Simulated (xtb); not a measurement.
# Geometry relaxation of GePH3Cl2 (part 1 of 4)

- system: GePH3Cl2
- method: GFN1-xTB (xtb 6.7.1)

The geometry comes from this level: GFN2-xTB.

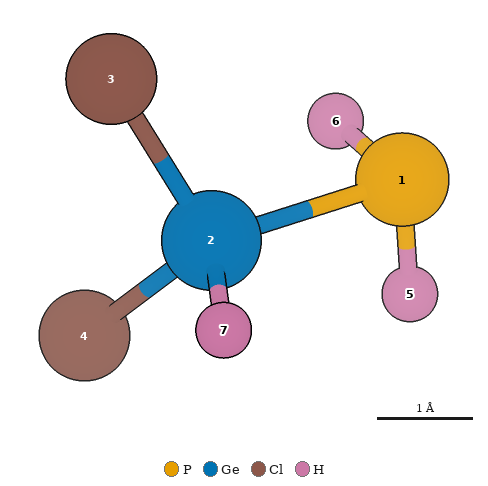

Fig. 1: The structure as given in the input (ball-and-stick view, seen at a tilt; atoms are numbered from 1 in the order of the input). Sticks mark near contacts.

Results in brief:

```tsv
quantity	value
outcome	converged
electrons treated	26
total energy	−14.549744 hartree
dispersion energy	−0.003399 hartree
basis functions	46
HOMO	−11.53 eV
LUMO	−6.12 eV
zero-point energy	0.028270 hartree
dipole moment	2.82 D
wavenumbers, lowest and highest	107 and 2303 cm⁻¹
hardware	1 thread of Intel Xeon (Sapphire Rapids), 64 GiB of memory available, shared host
wall time	0.6 s
peak memory	0.072 GiB
```

Input (geom.xyz):
```
7

P     -0.30547000     1.65575000    -0.08703000
Ge     0.56037000    -0.51534000    -0.01668000
Cl     1.36242000    -0.94185000     1.90503000
Cl    -0.90955000    -2.02409000    -0.39065000
H     -1.08660000     1.34905000    -1.19692000
H     -1.31943000     1.29394000     0.79742000
H      1.69826000    -0.81746000    -1.01117000
```

Run as:
```bash
xtb geom.xyz --gfn 1 --ohess -c 0 > run.log 2> xtb.err
```

The program's output:
```
* xtb version 6.7.1
   ID    Z sym.   atoms
    1   15 P      1
    2   32 Ge     2
    3   17 Cl     3, 4
    4    1 H      5-7

           -------------------------------------------------
          |                Calculation Setup                |
           -------------------------------------------------

          program call               : xtb geom.xyz --gfn 1 --ohess -c 0
          coordinate file            : geom.xyz
          omp threads                :                     1

           -------------------------------------------------
          |                 G F N 1 - x T B                 |
           -------------------------------------------------

      * Hamiltonian:
        H0-scaling (s, p, d)           1.850000    2.250000    2.000000
        zeta-weighting                 0.000000
      * Dispersion:
        s8                             2.400000
        a1                             0.630000
        a2                             5.000000
        s9                             0.000000
      * Repulsion:
        kExp                           1.500000
        rExp                           1.000000
      * Coulomb:
        alpha                          2.000000
        third order                    atomic
        anisotropic                    false
      * Halogen bond correction:
        rad-scale                      1.300000
        damping                        0.440000

          ...................................................
          :                      SETUP                      :
          :.................................................:
          :  # basis functions                  46          :
          :  # atomic orbitals                  42          :
          :  # shells                           18          :
          :  # electrons                        26          :
          :  # halogen bonds                     2          :
          :  max. iterations                   250          :
          :  Hamiltonian                  GFN1-xTB          :
          :  restarted?                      false          :
          :  GBSA solvation                  false          :
          :  PC potential                    false          :
          :  electronic temp.          300.0000000     K    :
          :  accuracy                    1.0000000          :
          :  -> integral cutoff          0.2500000E+02      :
          :  -> integral neglect         0.1000000E-07      :
          :  -> SCF convergence          0.1000000E-05 Eh   :
          :  -> wf. convergence          0.2000000E-04 e    :
          :  Broyden damping             0.4000000          :
          :  net charge                          0          :
          :  unpaired electrons                  0          :
          ...................................................

 iter      E             dE          RMSdq      gap      omega  full diag
   1    -14.5275848 -0.145276E+02  0.422E+00    5.20       0.0  T
   2    -14.5130390  0.145458E-01  0.318E+00    5.06       1.0  T
   3    -14.5188613 -0.582238E-02  0.231E+00    5.05       1.0  T
   4    -14.5532704 -0.344090E-01  0.115E+00    5.22       1.0  T
   5    -14.5822913 -0.290210E-01  0.137E-01    5.11       1.0  T
   6    -14.5824590 -0.167705E-03  0.323E-02    5.12       1.2  T
   7    -14.5824656 -0.657717E-05  0.471E-03    5.12       8.0  T
   8    -14.5824658 -0.211735E-06  0.113E-03    5.12      33.4  T
   9    -14.5824658 -0.901673E-08  0.246E-04    5.12     153.9  T
  10    -14.5824658  0.101943E-09  0.145E-04    5.12     260.5  T
  11    -14.5824658 -0.193236E-09  0.954E-06    5.12    3963.0  T

   *** convergence criteria satisfied after 11 iterations ***

         #    Occupation            Energy/Eh            Energy/eV
      -------------------------------------------------------------
         1        2.0000           -0.9004819             -24.5034
       ...           ...                  ...                  ...
         7        2.0000           -0.4961109             -13.4999
         8        2.0000           -0.4898444             -13.3293
         9        2.0000           -0.4830402             -13.1442
        10        2.0000           -0.4729973             -12.8709
        11        2.0000           -0.4623626             -12.5815
        12        2.0000           -0.4598796             -12.5140
        13        2.0000           -0.4227373             -11.5033 (HOMO)
        14                         -0.2347212              -6.3871 (LUMO)
        15                         -0.2091701              -5.6918
        16                         -0.1616753              -4.3994
        17                         -0.1572353              -4.2786
        18                         -0.1325921              -3.6080
       ...                                ...                  ...
        42                          1.2333174              33.5603
      -------------------------------------------------------------
                  HL-Gap            0.1880161 Eh            5.1162 eV
             Fermi-level           -0.3287292 Eh           -8.9452 eV

 SCC (total)                   0 d,  0 h,  0 min,  0.011 sec
 SCC setup                      ...        0 min,  0.000 sec (  0.902%)
 Dispersion                     ...        0 min,  0.000 sec (  0.319%)
 classical contributions        ...        0 min,  0.000 sec (  0.225%)
 integral evaluation            ...        0 min,  0.003 sec ( 24.895%)
 iterations                     ...        0 min,  0.003 sec ( 31.549%)
 molecular gradient             ...        0 min,  0.004 sec ( 40.447%)
 printout                       ...        0 min,  0.000 sec (  1.574%)

         :::::::::::::::::::::::::::::::::::::::::::::::::::::
         ::                     SUMMARY                     ::
         :::::::::::::::::::::::::::::::::::::::::::::::::::::
         :: total energy             -14.546270950268 Eh    ::
         :: gradient norm              0.038370481949 Eh/a0 ::
         :: HOMO-LUMO gap              5.116179088156 eV    ::
         ::.................................................::
         :: SCC energy               -14.582465833223 Eh    ::
         :: -> electrostatic           0.008307987053 Eh    ::
         :: repulsion energy           0.039564875565 Eh    ::
         :: dispersion energy         -0.003369992610 Eh    ::
         :: halogen bond corr.         0.000000000000 Eh    ::
         :: add. restraining           0.000000000000 Eh    ::
         :: total charge               0.000000000000 e     ::
         :::::::::::::::::::::::::::::::::::::::::::::::::::::

      -----------------------------------------------------------
     |                   =====================                   |
     |                        A N C O P T                        |
     |                   =====================                   |
     |               Approximate Normal Coordinate               |
     |                Rational Function Optimizer                |
      -----------------------------------------------------------
      -----------------------------------------------------------
     |                   =====================                   |
     |                        A N C O P T                        |
     |                   =====================                   |
     |               Approximate Normal Coordinate               |
     |                Rational Function Optimizer                |
      -----------------------------------------------------------

          ...................................................
          :                      SETUP                      :
          :.................................................:
          :   optimization level            normal          :
          :   max. optcycles                   200          :
          :   ANC micro-cycles                  20          :
          :   degrees of freedom                15          :
          :.................................................:
          :   RF solver                   davidson          :
          :   write xtbopt.log                true          :
          :   linear?                        false          :
          :   energy convergence         0.5000000E-05 Eh   :
          :   grad. convergence          0.1000000E-02 Eh/α :
          :   maxmium RF displ.          1.0000000          :
          :   Hlow (freq-cutoff)         0.1000000E-01      :
          :   Hmax (freq-cutoff)         5.0000000          :
          :   S6 in model hess.         20.0000000          :
          ...................................................

generating ANC from exact Hessian ...
Using Lindh-Hessian (1995)
 Shifting diagonal of input Hessian by    1.0289825827786295E-002
 Lowest  eigenvalues of input Hessian
    0.000000    0.000000    0.000000    0.010000    0.000000    0.000000
    0.000000    0.010723    0.011189    0.011622    0.011646    0.012621
    0.015468    0.016208    0.044990    0.080099    0.203690    0.260095
 Highest eigenvalues
    0.080099    0.203690    0.260095    0.380908    0.660641    0.675174

........................................................................
.............................. CYCLE    1 ..............................
........................................................................

 iter      E             dE          RMSdq      gap      omega  full diag
   1    -14.5824658 -0.145825E+02  0.264E-06    5.12       0.0  T
   2    -14.5824658  0.941469E-13  0.254E-06    5.12   14855.7  T
   3    -14.5824658 -0.156319E-12  0.109E-06    5.12   34777.2  T
     SCC iter.                  ...        0 min,  0.001 sec
     gradient                   ...        0 min,  0.004 sec
 * total energy  :   -14.5462710 Eh     change       -0.1190159E-12 Eh
   gradient norm :     0.0383701 Eh/α   predicted     0.0000000E+00 (-100.00%)
   displ. norm   :     0.3698666 α      lambda       -0.9154215E-02
   maximum displ.:     0.2108376 α      in ANC's #10, #7, #5, ...

........................................................................
.............................. CYCLE    2 ..............................
........................................................................

 iter      E             dE          RMSdq      gap      omega  full diag
   1    -14.5893536 -0.145894E+02  0.284E-01    5.42       0.0  T
   2    -14.5885992  0.754401E-03  0.259E-01    5.40       1.0  T
   3    -14.5897307 -0.113154E-02  0.146E-01    5.42       1.0  T
   4    -14.5899731 -0.242378E-03  0.296E-02    5.41       1.3  T
   5    -14.5899749 -0.182109E-05  0.176E-02    5.41       2.1  T
   6    -14.5899762 -0.130666E-05  0.228E-03    5.41      16.6  T
   7    -14.5899763 -0.726722E-07  0.185E-04    5.41     204.6  T
   8    -14.5899763 -0.203404E-09  0.711E-05    5.41     531.4  T
     SCC iter.                  ...        0 min,  0.002 sec
     gradient                   ...        0 min,  0.004 sec
 * total energy  :   -14.5468033 Eh     change       -0.5323933E-03 Eh
   gradient norm :     0.0382387 Eh/α   predicted    -0.5203259E-02 ( 877.33%)
   displ. norm   :     0.2560494 α      lambda       -0.6500196E-02
   maximum displ.:     0.1560652 α      in ANC's #5, #2, #10, ...

........................................................................
.............................. CYCLE    3 ..............................
........................................................................

 iter      E             dE          RMSdq      gap      omega  full diag
   1    -14.5903378 -0.145903E+02  0.139E-01    5.33       0.0  T
   2    -14.5902009  0.136874E-03  0.112E-01    5.34       1.0  T
   3    -14.5903426 -0.141627E-03  0.830E-02    5.33       1.0  T
   4    -14.5904301 -0.874901E-04  0.109E-02    5.34       3.5  T
   5    -14.5904308 -0.744547E-06  0.580E-03    5.34       6.5  T
   6    -14.5904309 -0.141902E-06  0.598E-04    5.34      63.2  T
   7    -14.5904310 -0.384081E-08  0.162E-04    5.34     233.2  T
   8    -14.5904310 -0.320039E-09  0.339E-05    5.34    1114.5  T
     SCC iter.                  ...        0 min,  0.002 sec
     gradient                   ...        0 min,  0.004 sec
 * total energy  :   -14.5494989 Eh     change       -0.2695553E-02 Eh
   gradient norm :     0.0088887 Eh/α   predicted    -0.3463178E-02 (  28.48%)
   displ. norm   :     0.1765177 α      lambda       -0.7080929E-03
   maximum displ.:     0.1316661 α      in ANC's #7, #2, #6, ...

........................................................................
.............................. CYCLE    4 ..............................
........................................................................

 iter      E             dE          RMSdq      gap      omega  full diag
   1    -14.5911902 -0.145912E+02  0.780E-02    5.40       0.0  T
   2    -14.5911740  0.162755E-04  0.574E-02    5.40       1.0  T
   3    -14.5912053 -0.313420E-04  0.388E-02    5.39       1.0  T
   4    -14.5912317 -0.264398E-04  0.939E-03    5.40       4.0  T
   5    -14.5912326 -0.908494E-06  0.378E-03    5.40      10.0  T
   6    -14.5912327 -0.799195E-07  0.412E-04    5.40      91.8  T
   7    -14.5912327 -0.103010E-08  0.311E-05    5.40    1217.0  T
   8    -14.5912327 -0.535749E-11  0.831E-06    5.40    4550.1  T
     SCC iter.                  ...        0 min,  0.002 sec
     gradient                   ...        0 min,  0.005 sec
 * total energy  :   -14.5494231 Eh     change        0.7579471E-04 Eh
   gradient norm :     0.0079202 Eh/α   predicted    -0.3650786E-03 (-581.67%)
   displ. norm   :     0.1257114 α      lambda       -0.6602760E-03
   maximum displ.:     0.0795454 α      in ANC's #4, #7, #6, ...

........................................................................
.............................. CYCLE    5 ..............................
........................................................................
```
